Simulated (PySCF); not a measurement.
C$_{7}$H$_{6}$F$_{2}$O (SMILES COc1cccc(F)c1F)

The calculation's input:

```
{"job": {"kind": "nmr", "xc": "PBE0", "basis": "pcSseg-1"}, "charge": 0, "multiplicity": 1}
C     -2.683859    -0.301463    -0.156545
O     -1.693577     0.678988    -0.356186
C     -0.401269     0.345735    -0.139772
C      0.058629    -0.903089     0.266869
C      1.411583    -1.129529     0.458175
C      2.338783    -0.127516     0.251664
C      1.890650     1.118968    -0.153762
F      2.779537     2.105428    -0.360165
C      0.542192     1.361573    -0.349410
F      0.120932     2.575654    -0.743444
H     -2.546809    -1.151287    -0.832058
H     -2.695443    -0.652775     0.879665
H     -3.628499     0.189778    -0.381412
H     -0.638219    -1.707323     0.435447
H      1.743546    -2.106095     0.773583
H      3.394226    -0.288104     0.395939
```

Command:

```sh
OMP_NUM_THREADS=1 python probes_run.py task.json out
```

Geometry: GFN2-xTB.

These are results of PBE0/pcSseg-1, SCF density, gas phase, non-relativistic (PySCF), not measurements.

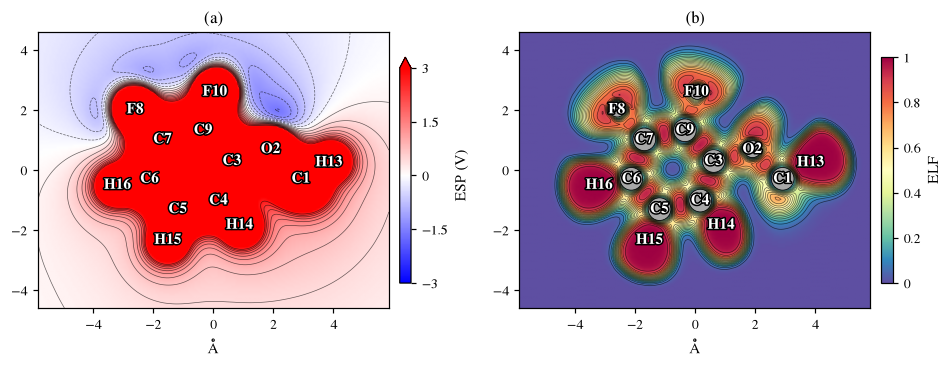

Figure 1. (a) electrostatic potential; (b) ELF on the plane of atoms C6, C7 and C9. Grey discs cover the atomic cores in the ELF map.

What do the fields say about this system?

Answer. The plane passes through C, O, F and H nuclei.
C–F (1.34 Å): the ELF peaks at about 0.85 between the atoms, as expected for a polar covalent bond.
C–O (1.35 Å): the ELF peaks at about 0.90 between the atoms (a polar covalent bond).
C–C (1.38 Å): the ELF peaks at about 0.95 between the atoms: localised, covalent bonding.
C–H (1.08 Å): the ELF climbs to about 1 towards the hydrogen, as it does in any bond to H: an ordinary covalent bond to hydrogen.
C–O (1.41 Å): the ELF peaks at about 0.90 between the atoms, as expected for a polar covalent bond.
The ELF also peaks beside O2, F8 and F10, away from the bonds: lone-pair regions.
In this plane, outside the dense part of the molecule, the potential is most negative (−1.6 V) near O2.

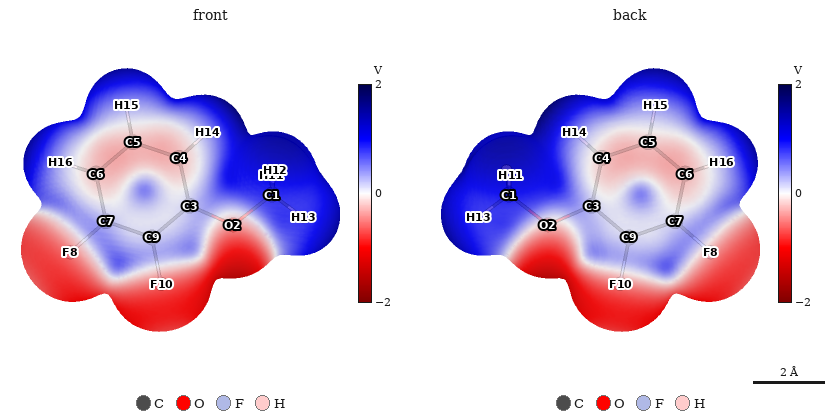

Figure 2. The molecular electrostatic potential painted on the density surface at 0.004 e/bohr³, seen from the front and from behind; the colour scale runs from red (negative) to blue (positive).

Describe the electrostatic potential map.

Answer. The most negative region (about −1.4 V, or −32 kcal/mol for a unit charge) lies over O2, the most positive (about +1.7 V, or +39 kcal/mol for a unit charge) over H14. O2 is a likely acceptor of a hydrogen bond.

Time and hardware: the PBE0/pcSseg-1 NMR shielding run behind this (16 atoms in its input) took 51 s on one thread of Arm Neoverse V1, with a peak memory of 0.87 GiB. The host was shared with other jobs.
